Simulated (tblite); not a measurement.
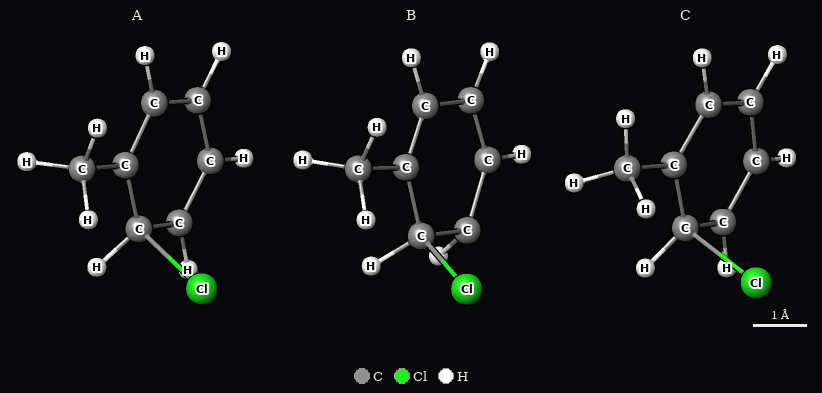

3 geometries from one relaxation of C$_{7}$H$_{8}$Cl (multiplicity 2), in shuffled order. A ball-and-stick model, seen from a free direction.

Theory: GFN2-xTB geometry optimisation, gas phase in tblite. 

Question: Order the frames from highest to lowest energy.

Answer: B, A, C. They are steps 0, 17, 92, at +148.8 kJ/mol, +3.57 kJ/mol relative to the last. An H atom moves most after the best rigid fit: 0.54 Å. Largest moves by element: H 0.54 Å, C 0.43 Å, Cl 0.35 Å. Near-neighbour distances that change, for instance: C–Cl 1.805 → 2.098 Å, C–C 1.291 → 1.376 Å, C–C 1.449 → 1.368 Å, C–C 1.328 → 1.397 Å. Bond angles that change, for instance: C–C–H 106.8° → 118.4°, C–C–H 109.5° → 121.0°, Cl–C–H 105.0° → 93.7°. Groups turn about C–C by about 35°. Over 92 geometry steps the energy falls by 148.8 kJ/mol.

Timing: the GFN2-xTB geometry optimisation behind this (16 atoms in its input) needed 0.69 s of wall time on one thread of Arm Neoverse V1, with a peak memory of 0.18 GiB. The host was shared with other jobs, which can slow a run.
